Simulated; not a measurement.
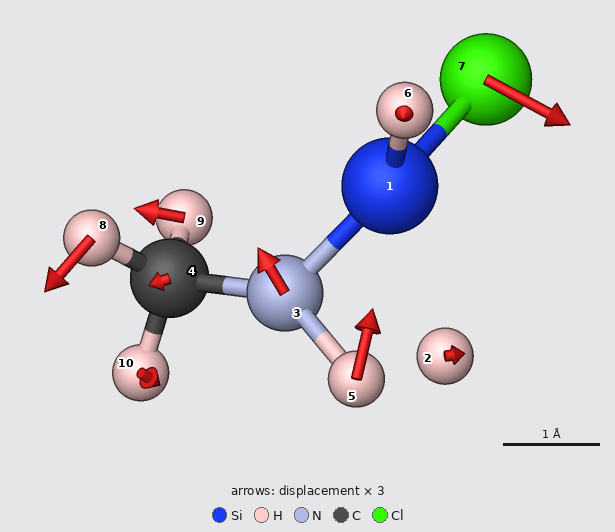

This is a constrained relaxation of CH6ClNSi. The starting structure is drawn; red arrows show the displacements, magnified 3 times. The two geometries are superimposed by the best rigid fit.

The picture is a ball-and-stick view, seen at a tilt.

The reaction that was planned forms H2–H5 and breaks Si1–H2, N3–H5 (atoms numbered from 1 in input order).

Theory: RKS PBE0-D4/def2-SVP. Settings: held fixed: the distance between atoms 2 (H) and 5 (H), the distance between atoms 1 (Si) and 2 (H), the distance between atoms 3 (N) and 5 (H), counting from 1; force threshold 0.04 eV/Å; at most 150 steps.

What happened in the run?

Answer. Over 8 geometry steps the energy falls by 26.1 kJ/mol. The largest force component left free by the constraints goes from 1.3 to 0.025 eV/Å. The largest move after the best rigid fit is that of Cl7, 0.34 Å. Largest moves by element: Cl 0.34 Å, H 0.26 Å, N 0.19 Å, C 0.08 Å, Si 0.03 Å. Some distances before and after: Si1–H5 2.078 → 1.823 Å, Si1–Cl7 2.027 → 2.060 Å, Si1–H6 1.455 → 1.486 Å, N3–C4 1.451 → 1.429 Å. Among the angles between lasting bonds that change: Si1–N3–C4 130.5° → 143.5°, N3–Si1–H6 134.3° → 128.6°, N3–Si1–Cl7 119.9° → 123.2°. The run took 9.5 s on 4 threads of Intel Xeon 6975P-C (shared host).
